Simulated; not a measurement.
# A spherical quantum dot from 37 to 43 electrons

Aim: add electrons one at a time to a hard-walled sphere of radius 2.14 bohr*, with a point charge of +2 at the centre, try the lowest free levels for each, keep the configuration of least energy, and see where shells close.

The numbers are computed with a radial solver (version 2): non-relativistic spin-polarised Kohn-Sham, PBEsol, spherically averaged shells.

## Step 1: The model

```
well                     : a hard-walled sphere of radius 2.14 bohr*, with a point charge of +2 at the centre
functional               : PBEsol
levels                   : named by radial order: 1s, 1p, 1d, 2s, 1f and so on
units                    : effective atomic units, hartree* and bohr*
configuration carried in : 1s2 1p6 1d10 2s2 1f14 1g(up 2, down 0) (N = 36, energy 470.720564)
```

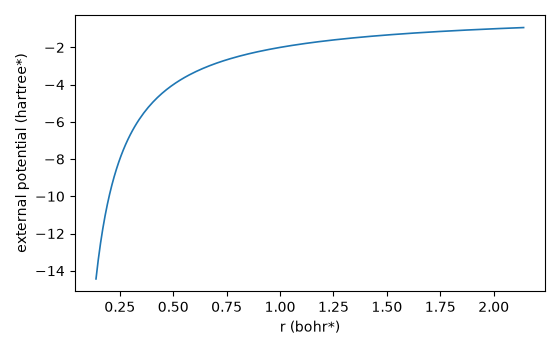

The external potential that the electrons feel; the hard wall stands at the right edge.

## Step 2: Electron number 37

Candidate: add 1g up. Settings of this run:

```ini
kind = hard wall
xc = PBESOL
radius = 2.14  # bohr
z = 2  # e
electrons = 37
background = 0  # e
configuration = 1s2 1p6 1d10 2s2 1f14 1g(up 3, down 0)
```

Launch:

```sh
$ python run_model.py task.json out
```

task.json names the series; the program runs every candidate in turn, and a move starts from the lowest state found so far. In the records, mag is the spin moment and err the last SCF error; their hartree and bohr are effective units.

The program writes no log. Results of the run, from its result record (rounded, main fields):

```text
{
  "status": "converged",
  "energy_total [hartree]": 497.417597,
  "energy_kinetic [hartree]": 168.9966,
  "energy_external [hartree]": -56.35328,
  "energy_hartree [hartree]": 416.9583,
  "energy_xc [hartree]": -32.18403,
  "energy_background [hartree]": 0.0,
  "orbitals [level, occupation, hartree, mean radius in bohr]": [
    ["1s up", 1, 22.0912, 1.29592],
    ["1p up", 3, 22.8334, 1.46162],
    ["1d up", 5, 23.8785, 1.52683],
    ["2s up", 1, 24.4998, 0.855642],
    ["1f up", 7, 25.2648, 1.5742],
    ["1g up", 3, 26.9726, 1.61207],
    ["1s down", 1, 22.1278, 1.28769],
    ["1p down", 3, 22.8802, 1.45896],
    ["1d down", 5, 23.9297, 1.52535],
    ["2s down", 1, 24.5165, 0.86127],
    ["1f down", 7, 25.3191, 1.57328]
  ],
  "r2_mean [bohr^2]": 2.343009,
  "mag [bohr magneton]": 3,
  "err": 3e-10
}
```

Candidate: add 1g down. Changed: configuration = 1s2 1p6 1d10 2s2 1f14 1g(up 2, down 1).

Result:

```text
{
  "status": "converged",
  "energy_total [hartree]": 497.455272,
  "energy_kinetic [hartree]": 168.9974,
  "energy_external [hartree]": -56.3527,
  "energy_hartree [hartree]": 416.9566,
  "energy_xc [hartree]": -32.14604,
  "energy_background [hartree]": 0.0,
  "orbitals [level, occupation, hartree, mean radius in bohr]": [
    ["1s up", 1, 22.103, 1.29329],
    ["1p up", 3, 22.8483, 1.46078],
    ["1d up", 5, 23.8948, 1.52637],
    ["2s up", 1, 24.5049, 0.857436],
    ["1f up", 7, 25.2822, 1.57392],
    ["1g up", 2, 26.9906, 1.61189],
    ["1s down", 1, 22.1152, 1.29056],
    ["1p down", 3, 22.8639, 1.4599],
    ["1d down", 5, 23.9119, 1.52588],
    ["2s down", 1, 24.5104, 0.859308],
    ["1f down", 7, 25.3002, 1.57361],
    ["1g down", 1, 27.0094, 1.61169]
  ],
  "r2_mean [bohr^2]": 2.343031,
  "mag [bohr magneton]": 1,
  "err": 1.1e-10
}
```

Candidate: add 2p up. Changed: configuration = 1s2 1p6 1d10 2s2 1f14 2p(up 1, down 0) 1g(up 2, down 0).

Result:

```text
{
  "status": "converged",
  "energy_total [hartree]": 497.912359,
  "energy_kinetic [hartree]": 168.3166,
  "energy_external [hartree]": -57.02481,
  "energy_hartree [hartree]": 418.672,
  "energy_xc [hartree]": -32.05138,
  "energy_background [hartree]": 0.0,
  "orbitals [level, occupation, hartree, mean radius in bohr]": [
    ["1s up", 1, 22.1668, 1.3195],
    ["1p up", 3, 22.8812, 1.46696],
    ["1d up", 5, 23.9175, 1.52982],
    ["2s up", 1, 24.6852, 0.849094],
    ["1f up", 7, 25.2977, 1.57617],
    ["2p up", 1, 27.5381, 1.08246],
    ["1g up", 2, 27.0007, 1.61346],
    ["1s down", 1, 22.2206, 1.32496],
    ["1p down", 3, 22.928, 1.46827],
    ["1d down", 5, 23.9619, 1.52994],
    ["2s down", 1, 24.7559, 0.840314],
    ["1f down", 7, 25.3417, 1.5759]
  ],
  "r2_mean [bohr^2]": 2.319634,
  "mag [bohr magneton]": 3,
  "err": 1.4e-09
}
```

Candidate: move 1g up to 1g down: the same state as a run above.

Candidate: move 1g up to 2p up: the same state as a run above.

| candidate | configuration | above the lowest (hartree*) |
| --- | --- | --- |
| add 1g up | 1s2 1p6 1d10 2s2 1f14 1g(up 3, down 0) | lowest |
| add 1g down | 1s2 1p6 1d10 2s2 1f14 1g(up 2, down 1) | 0.0377 |
| add 2p up | 1s2 1p6 1d10 2s2 1f14 2p(up 1, down 0) 1g(up 2, down 0) | 0.495 |
| move 1g up to 1g down | 1s2 1p6 1d10 2s2 1f14 1g(up 2, down 1) | 0.0377 |
| move 1g up to 2p up | 1s2 1p6 1d10 2s2 1f14 2p(up 1, down 0) 1g(up 2, down 0) | 0.495 |

Lowest: 1s2 1p6 1d10 2s2 1f14 1g(up 3, down 0).

## Step 3: 38 electrons

Candidate: add 1g up. Settings of this run:

```ini
kind = hard wall
xc = PBESOL
radius = 2.14  # bohr
z = 2  # e
electrons = 38
background = 0  # e
configuration = 1s2 1p6 1d10 2s2 1f14 1g(up 4, down 0)
```

The program writes no log. Results of the run, from its result record (rounded, main fields):

```text
{
  "status": "converged",
  "energy_total [hartree]": 524.665756,
  "energy_kinetic [hartree]": 176.9606,
  "energy_external [hartree]": -57.53583,
  "energy_hartree [hartree]": 438.5963,
  "energy_xc [hartree]": -33.35537,
  "energy_background [hartree]": 0.0,
  "orbitals [level, occupation, hartree, mean radius in bohr]": [
    ["1s up", 1, 22.6654, 1.3028],
    ["1p up", 3, 23.3991, 1.46495],
    ["1d up", 5, 24.4388, 1.52923],
    ["2s up", 1, 25.0804, 0.851818],
    ["1f up", 7, 25.8204, 1.57607],
    ["1g up", 4, 27.5238, 1.61358],
    ["1s down", 1, 22.7137, 1.29215],
    ["1p down", 3, 23.4605, 1.46153],
    ["1d down", 5, 24.5059, 1.52733],
    ["2s down", 1, 25.1019, 0.859088],
    ["1f down", 7, 25.8915, 1.57489]
  ],
  "r2_mean [bohr^2]": 2.356905,
  "mag [bohr magneton]": 4,
  "err": 8.6e-10
}
```

Candidate: add 1g down. Changed: configuration = 1s2 1p6 1d10 2s2 1f14 1g(up 3, down 1).

Result:

```text
{
  "status": "converged",
  "energy_total [hartree]": 524.721107,
  "energy_kinetic [hartree]": 176.9618,
  "energy_external [hartree]": -57.53502,
  "energy_hartree [hartree]": 438.5939,
  "energy_xc [hartree]": -33.29956,
  "energy_background [hartree]": 0.0,
  "orbitals [level, occupation, hartree, mean radius in bohr]": [
    ["1s up", 1, 22.6768, 1.3003],
    ["1p up", 3, 23.4135, 1.46416],
    ["1d up", 5, 24.4546, 1.5288],
    ["2s up", 1, 25.0852, 0.853519],
    ["1f up", 7, 25.8371, 1.57581],
    ["1g up", 3, 27.5411, 1.61341],
    ["1s down", 1, 22.701, 1.29499],
    ["1p down", 3, 23.4442, 1.46246],
    ["1d down", 5, 24.4881, 1.52785],
    ["2s down", 1, 25.0959, 0.857144],
    ["1f down", 7, 25.8726, 1.57522],
    ["1g down", 1, 27.578, 1.61304]
  ],
  "r2_mean [bohr^2]": 2.356935,
  "mag [bohr magneton]": 2,
  "err": 2e-10
}
```

Candidate: add 2p up. Changed: configuration = 1s2 1p6 1d10 2s2 1f14 2p(up 1, down 0) 1g(up 3, down 0).

Result:

```text
{
  "status": "converged",
  "energy_total [hartree]": 525.188478,
  "energy_kinetic [hartree]": 176.2825,
  "energy_external [hartree]": -58.20776,
  "energy_hartree [hartree]": 440.324,
  "energy_xc [hartree]": -33.21021,
  "energy_background [hartree]": 0.0,
  "orbitals [level, occupation, hartree, mean radius in bohr]": [
    ["1s up", 1, 22.7398, 1.32605],
    ["1p up", 3, 23.4463, 1.47025],
    ["1d up", 5, 24.4773, 1.53221],
    ["2s up", 1, 25.2666, 0.845632],
    ["1f up", 7, 25.8529, 1.57803],
    ["2p up", 1, 28.1172, 1.08177],
    ["1g up", 3, 27.5516, 1.61496],
    ["1s down", 1, 22.8057, 1.32921],
    ["1p down", 3, 23.508, 1.47079],
    ["1d down", 5, 24.538, 1.5319],
    ["2s down", 1, 25.3423, 0.838349],
    ["1f down", 7, 25.914, 1.57751]
  ],
  "r2_mean [bohr^2]": 2.33404,
  "mag [bohr magneton]": 4,
  "err": 1.5e-09
}
```

Candidate: move 1g up to 1g down: the same state as a run above.

| candidate | configuration | above the lowest (hartree*) |
| --- | --- | --- |
| add 1g up | 1s2 1p6 1d10 2s2 1f14 1g(up 4, down 0) | lowest |
| add 1g down | 1s2 1p6 1d10 2s2 1f14 1g(up 3, down 1) | 0.0554 |
| add 2p up | 1s2 1p6 1d10 2s2 1f14 2p(up 1, down 0) 1g(up 3, down 0) | 0.523 |
| move 1g up to 1g down | 1s2 1p6 1d10 2s2 1f14 1g(up 3, down 1) | 0.0554 |

Lowest: 1s2 1p6 1d10 2s2 1f14 1g(up 4, down 0).

From the same record, its empty bound levels (hartree) and its density (bohr, e/bohr³):

```text
empty: [["2p up", 28.008], ["2d up", 30.504], ["3s up", 30.034], ["1h up", 29.533], ["2p down", 28.033], ["1g down", 27.598], ["2d down", 30.536], ["3s down", 30.064], ["1h down", 29.609]]
r: [0.06141, 0.1679, 0.2744, 0.3809, 0.4873, 0.5938, 0.7003, 0.8068, 0.9133, 1.02, 1.126, 1.233, 1.339, 1.446, 1.552, 1.659, 1.765, 1.872, 1.978, 2.085]
n: [4.988, 3.268, 2.157, 1.439, 0.9829, 0.7066, 0.5645, 0.5299, 0.5881, 0.7303, 0.9416, 1.2, 1.459, 1.658, 1.722, 1.589, 1.248, 0.7664, 0.3087, 0.03627]
```

## Step 4: 39 electrons

Candidate: add 1g up. Settings of this run:

```ini
kind = hard wall
xc = PBESOL
radius = 2.14  # bohr
z = 2  # e
electrons = 39
background = 0  # e
configuration = 1s2 1p6 1d10 2s2 1f14 1g(up 5, down 0)
```

The program writes no log. Results of the run, from its result record (rounded, main fields):

```text
{
  "status": "converged",
  "energy_total [hartree]": 552.465243,
  "energy_kinetic [hartree]": 184.946,
  "energy_external [hartree]": -58.71735,
  "energy_hartree [hartree]": 460.7824,
  "energy_xc [hartree]": -34.5458,
  "energy_background [hartree]": 0.0,
  "orbitals [level, occupation, hartree, mean radius in bohr]": [
    ["1s up", 1, 23.2391, 1.30951],
    ["1p up", 3, 23.9646, 1.4682],
    ["1d up", 5, 24.9991, 1.53158],
    ["2s up", 1, 25.661, 0.848097],
    ["1f up", 7, 26.3761, 1.5779],
    ["1g up", 5, 28.0752, 1.61506],
    ["1s down", 1, 23.299, 1.29659],
    ["1p down", 3, 24.0402, 1.46408],
    ["1d down", 5, 25.0816, 1.52929],
    ["2s down", 1, 25.687, 0.856907],
    ["1f down", 7, 26.4633, 1.57649]
  ],
  "r2_mean [bohr^2]": 2.370244,
  "mag [bohr magneton]": 5,
  "err": 9.5e-10
}
```

Candidate: add 1g down. Changed: configuration = 1s2 1p6 1d10 2s2 1f14 1g(up 4, down 1).

Result:

```text
{
  "status": "converged",
  "energy_total [hartree]": 552.537602,
  "energy_kinetic [hartree]": 184.9475,
  "energy_external [hartree]": -58.71635,
  "energy_hartree [hartree]": 460.7794,
  "energy_xc [hartree]": -34.47286,
  "energy_background [hartree]": 0.0,
  "orbitals [level, occupation, hartree, mean radius in bohr]": [
    ["1s up", 1, 23.2502, 1.30713],
    ["1p up", 3, 23.9786, 1.46746],
    ["1d up", 5, 25.0144, 1.53118],
    ["2s up", 1, 25.6654, 0.849712],
    ["1f up", 7, 26.3922, 1.57766],
    ["1g up", 4, 28.0919, 1.61491],
    ["1s down", 1, 23.2861, 1.29941],
    ["1p down", 3, 24.0239, 1.465],
    ["1d down", 5, 25.0638, 1.52981],
    ["2s down", 1, 25.6809, 0.854979],
    ["1f down", 7, 26.4444, 1.57682],
    ["1g down", 1, 28.1461, 1.61437]
  ],
  "r2_mean [bohr^2]": 2.37028,
  "mag [bohr magneton]": 3,
  "err": 3e-10
}
```

Candidate: add 2p up. Changed: configuration = 1s2 1p6 1d10 2s2 1f14 2p(up 1, down 0) 1g(up 4, down 0).

Result:

```text
{
  "status": "converged",
  "energy_total [hartree]": 553.015538,
  "energy_kinetic [hartree]": 184.2699,
  "energy_external [hartree]": -59.38967,
  "energy_hartree [hartree]": 462.5239,
  "energy_xc [hartree]": -34.38851,
  "energy_background [hartree]": 0.0,
  "orbitals [level, occupation, hartree, mean radius in bohr]": [
    ["1s up", 1, 23.3123, 1.33244],
    ["1p up", 3, 24.0112, 1.47347],
    ["1d up", 5, 25.0372, 1.53454],
    ["2s up", 1, 25.8479, 0.842276],
    ["1f up", 7, 26.4082, 1.57986],
    ["2p up", 1, 28.6961, 1.08112],
    ["1g up", 4, 28.1026, 1.61644],
    ["1s down", 1, 23.3901, 1.33343],
    ["1p down", 3, 24.0875, 1.47328],
    ["1d down", 5, 25.1135, 1.53385],
    ["2s down", 1, 25.9283, 0.836391],
    ["1f down", 7, 26.4858, 1.5791]
  ],
  "r2_mean [bohr^2]": 2.347865,
  "mag [bohr magneton]": 5,
  "err": 1.6e-09
}
```

Candidate: move 1g up to 1g down: the same state as a run above.

| candidate | configuration | above the lowest (hartree*) |
| --- | --- | --- |
| add 1g up | 1s2 1p6 1d10 2s2 1f14 1g(up 5, down 0) | lowest |
| add 1g down | 1s2 1p6 1d10 2s2 1f14 1g(up 4, down 1) | 0.0724 |
| add 2p up | 1s2 1p6 1d10 2s2 1f14 2p(up 1, down 0) 1g(up 4, down 0) | 0.550 |
| move 1g up to 1g down | 1s2 1p6 1d10 2s2 1f14 1g(up 4, down 1) | 0.0724 |

Lowest: 1s2 1p6 1d10 2s2 1f14 1g(up 5, down 0).

## Step 5: N = 40

Candidate: add 1g up. Settings of this run:

```ini
kind = hard wall
xc = PBESOL
radius = 2.14  # bohr
z = 2  # e
electrons = 40
background = 0  # e
configuration = 1s2 1p6 1d10 2s2 1f14 1g(up 6, down 0)
```

The program writes no log. Results of the run, from its result record (rounded, main fields):

```text
{
  "status": "converged",
  "energy_total [hartree]": 580.816197,
  "energy_kinetic [hartree]": 192.9529,
  "energy_external [hartree]": -59.89782,
  "energy_hartree [hartree]": 483.5158,
  "energy_xc [hartree]": -35.75466,
  "energy_background [hartree]": 0.0,
  "orbitals [level, occupation, hartree, mean radius in bohr]": [
    ["1s up", 1, 23.8122, 1.31607],
    ["1p up", 3, 24.5298, 1.47138],
    ["1d up", 5, 25.5594, 1.53388],
    ["2s up", 1, 26.2413, 0.844476],
    ["1f up", 7, 26.9318, 1.5797],
    ["1g up", 6, 28.6267, 1.61652],
    ["1s down", 1, 23.8835, 1.30101],
    ["1p down", 3, 24.6193, 1.4666],
    ["1d down", 5, 25.6567, 1.53124],
    ["2s down", 1, 26.2715, 0.854727],
    ["1f down", 7, 27.0346, 1.57807]
  ],
  "r2_mean [bohr^2]": 2.383066,
  "mag [bohr magneton]": 6,
  "err": 1e-09
}
```

Candidate: add 1g down. Changed: configuration = 1s2 1p6 1d10 2s2 1f14 1g(up 5, down 1).

Result:

```text
{
  "status": "converged",
  "energy_total [hartree]": 580.904962,
  "energy_kinetic [hartree]": 192.9546,
  "energy_external [hartree]": -59.89667,
  "energy_hartree [hartree]": 483.5122,
  "energy_xc [hartree]": -35.66522,
  "energy_background [hartree]": 0.0,
  "orbitals [level, occupation, hartree, mean radius in bohr]": [
    ["1s up", 1, 23.8232, 1.3138],
    ["1p up", 3, 24.5435, 1.47068],
    ["1d up", 5, 25.5742, 1.53351],
    ["2s up", 1, 26.2454, 0.84601],
    ["1f up", 7, 26.9474, 1.57947],
    ["1g up", 5, 28.6428, 1.61638],
    ["1s down", 1, 23.8706, 1.30381],
    ["1p down", 3, 24.6029, 1.46752],
    ["1d down", 5, 25.6389, 1.53175],
    ["2s down", 1, 26.2655, 0.852816],
    ["1f down", 7, 27.0157, 1.5784],
    ["1g down", 1, 28.7137, 1.61569]
  ],
  "r2_mean [bohr^2]": 2.383106,
  "mag [bohr magneton]": 4,
  "err": 9.3e-10
}
```

Candidate: add 2p up. Changed: configuration = 1s2 1p6 1d10 2s2 1f14 2p(up 1, down 0) 1g(up 5, down 0).

Result:

```text
{
  "status": "converged",
  "energy_total [hartree]": 581.39371,
  "energy_kinetic [hartree]": 192.2788,
  "energy_external [hartree]": -60.57051,
  "energy_hartree [hartree]": 485.271,
  "energy_xc [hartree]": -35.58558,
  "energy_background [hartree]": 0.0,
  "orbitals [level, occupation, hartree, mean radius in bohr]": [
    ["1s up", 1, 23.8844, 1.33867],
    ["1p up", 3, 24.576, 1.47661],
    ["1d up", 5, 25.597, 1.53683],
    ["2s up", 1, 26.429, 0.839021],
    ["1f up", 7, 26.9635, 1.58164],
    ["2p up", 1, 29.2747, 1.08049],
    ["1g up", 5, 28.6538, 1.61789],
    ["1s down", 1, 23.9738, 1.33762],
    ["1p down", 3, 24.6663, 1.47576],
    ["1d down", 5, 25.6885, 1.53577],
    ["2s down", 1, 26.5138, 0.834442],
    ["1f down", 7, 27.057, 1.58067]
  ],
  "r2_mean [bohr^2]": 2.36115,
  "mag [bohr magneton]": 6,
  "err": 1.7e-09
}
```

Candidate: move 1g up to 1g down: the same state as a run above.

| candidate | configuration | above the lowest (hartree*) |
| --- | --- | --- |
| add 1g up | 1s2 1p6 1d10 2s2 1f14 1g(up 6, down 0) | lowest |
| add 1g down | 1s2 1p6 1d10 2s2 1f14 1g(up 5, down 1) | 0.0888 |
| add 2p up | 1s2 1p6 1d10 2s2 1f14 2p(up 1, down 0) 1g(up 5, down 0) | 0.578 |
| move 1g up to 1g down | 1s2 1p6 1d10 2s2 1f14 1g(up 5, down 1) | 0.0888 |

The series goes on from 1s2 1p6 1d10 2s2 1f14 1g(up 6, down 0).

From the same record, its empty bound levels (hartree) and its density (bohr, e/bohr³):

```text
empty: [["2p up", 29.165], ["2d up", 31.655], ["3s up", 31.185], ["1h up", 30.628], ["2p down", 29.201], ["1g down", 28.733], ["2d down", 31.702], ["3s down", 31.229], ["1h down", 30.738]]
r: [0.06175, 0.1682, 0.2747, 0.3812, 0.4876, 0.5941, 0.7006, 0.807, 0.9135, 1.02, 1.126, 1.233, 1.339, 1.446, 1.552, 1.659, 1.765, 1.872, 1.978, 2.085]
n: [4.958, 3.25, 2.144, 1.431, 0.9761, 0.7003, 0.5577, 0.5226, 0.5815, 0.7273, 0.9477, 1.223, 1.505, 1.732, 1.821, 1.699, 1.349, 0.8361, 0.339, 0.03997]
```

## Step 6: Electron number 41

Candidate: add 1g up. Settings of this run:

```ini
kind = hard wall
xc = PBESOL
radius = 2.14  # bohr
z = 2  # e
electrons = 41
background = 0  # e
configuration = 1s2 1p6 1d10 2s2 1f14 1g(up 7, down 0)
```

The program writes no log. Results of the run, from its result record (rounded, main fields):

```text
{
  "status": "converged",
  "energy_total [hartree]": 609.718712,
  "energy_kinetic [hartree]": 200.9815,
  "energy_external [hartree]": -61.07726,
  "energy_hartree [hartree]": 506.7958,
  "energy_xc [hartree]": -36.98138,
  "energy_background [hartree]": 0.0,
  "orbitals [level, occupation, hartree, mean radius in bohr]": [
    ["1s up", 1, 24.3849, 1.32248],
    ["1p up", 3, 25.0949, 1.4745],
    ["1d up", 5, 26.1195, 1.53614],
    ["2s up", 1, 26.8215, 0.840951],
    ["1f up", 7, 27.4875, 1.58146],
    ["1g up", 7, 29.1783, 1.61795],
    ["1s down", 1, 24.4674, 1.3054],
    ["1p down", 3, 25.1978, 1.4691],
    ["1d down", 5, 26.2313, 1.53316],
    ["2s down", 1, 26.8556, 0.852551],
    ["1f down", 7, 27.6054, 1.57964]
  ],
  "r2_mean [bohr^2]": 2.395407,
  "mag [bohr magneton]": 7,
  "err": 1.1e-09
}
```

Candidate: add 1g down. Changed: configuration = 1s2 1p6 1d10 2s2 1f14 1g(up 6, down 1).

Result:

```text
{
  "status": "converged",
  "energy_total [hartree]": 609.823334,
  "energy_kinetic [hartree]": 200.9834,
  "energy_external [hartree]": -61.07596,
  "energy_hartree [hartree]": 506.7919,
  "energy_xc [hartree]": -36.87598,
  "energy_background [hartree]": 0.0,
  "orbitals [level, occupation, hartree, mean radius in bohr]": [
    ["1s up", 1, 24.3956, 1.32031],
    ["1p up", 3, 25.1081, 1.47383],
    ["1d up", 5, 26.1338, 1.53579],
    ["2s up", 1, 26.8254, 0.84241],
    ["1f up", 7, 27.5026, 1.58125],
    ["1g up", 6, 29.1939, 1.61782],
    ["1s down", 1, 24.4544, 1.30818],
    ["1p down", 3, 25.1814, 1.47001],
    ["1d down", 5, 26.2134, 1.53367],
    ["2s down", 1, 26.8496, 0.850655],
    ["1f down", 7, 27.5865, 1.57996],
    ["1g down", 1, 29.2809, 1.617]
  ],
  "r2_mean [bohr^2]": 2.395452,
  "mag [bohr magneton]": 5,
  "err": 1e-09
}
```

Candidate: add 2p up. Changed: configuration = 1s2 1p6 1d10 2s2 1f14 2p(up 1, down 0) 1g(up 6, down 0).

Result:

```text
{
  "status": "converged",
  "energy_total [hartree]": 610.323112,
  "energy_kinetic [hartree]": 200.3094,
  "energy_external [hartree]": -61.7503,
  "energy_hartree [hartree]": 508.5649,
  "energy_xc [hartree]": -36.80083,
  "energy_background [hartree]": 0.0,
  "orbitals [level, occupation, hartree, mean radius in bohr]": [
    ["1s up", 1, 24.456, 1.34474],
    ["1p up", 3, 25.1405, 1.47969],
    ["1d up", 5, 26.1567, 1.53907],
    ["2s up", 1, 27.0099, 0.835863],
    ["1f up", 7, 27.5188, 1.5834],
    ["2p up", 1, 29.8531, 1.07988],
    ["1g up", 6, 29.205, 1.61931],
    ["1s down", 1, 24.5569, 1.34177],
    ["1p down", 3, 25.2446, 1.4782],
    ["1d down", 5, 26.263, 1.53768],
    ["2s down", 1, 27.0989, 0.832503],
    ["1f down", 7, 27.6278, 1.58223]
  ],
  "r2_mean [bohr^2]": 2.373934,
  "mag [bohr magneton]": 7,
  "err": 1.9e-09
}
```

Candidate: move 1g up to 1g down: the same state as a run above.

| candidate | configuration | above the lowest (hartree*) |
| --- | --- | --- |
| add 1g up | 1s2 1p6 1d10 2s2 1f14 1g(up 7, down 0) | lowest |
| add 1g down | 1s2 1p6 1d10 2s2 1f14 1g(up 6, down 1) | 0.105 |
| add 2p up | 1s2 1p6 1d10 2s2 1f14 2p(up 1, down 0) 1g(up 6, down 0) | 0.604 |
| move 1g up to 1g down | 1s2 1p6 1d10 2s2 1f14 1g(up 6, down 1) | 0.105 |

Lowest: 1s2 1p6 1d10 2s2 1f14 1g(up 7, down 0).

[end of part 1 of 2]
